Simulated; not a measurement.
# Relaxation around Te on the P site in InP

Te on the P site in InP, a crystal with space group F4̄3m: charge state −1, in a supercell of 54 atoms. The atoms were relaxed with r²SCAN.

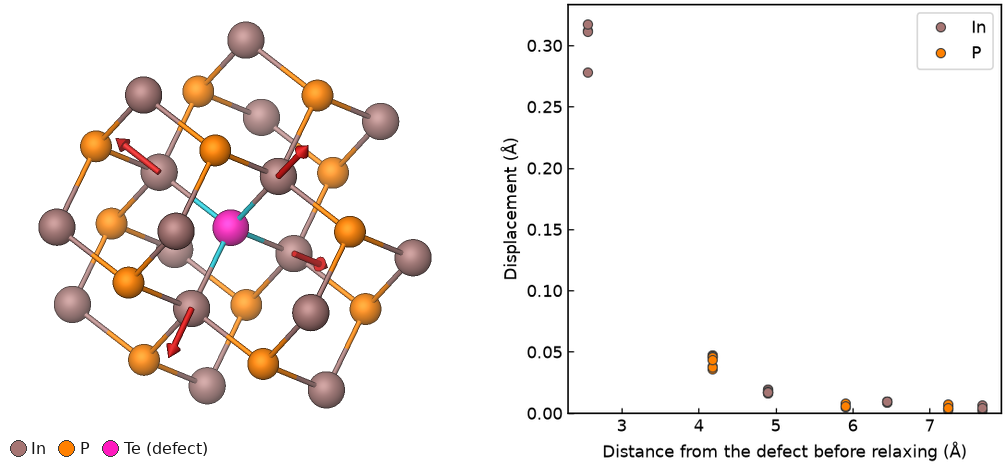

Left: the surroundings of the defect before relaxing, with arrows 5 times as long as the displacements. Right: how far each other atom moves.

The nearest neighbours of the Te atom are four In. Their distance from it grows from 2.56 to 2.86 Å on average. The largest displacement of another atom is 0.32 Å; beyond 6.3 Å, half the shortest distance between a defect and its periodic image, no atom moves by more than 0.01 Å.

Measured cost: 11 min on 4 threads of Arm Neoverse V2, shared host (relaxation of atoms, r2SCAN, In27TeP26, 54 atoms, charge -1, k-mesh 2×2×2, cutoff 500 eV).
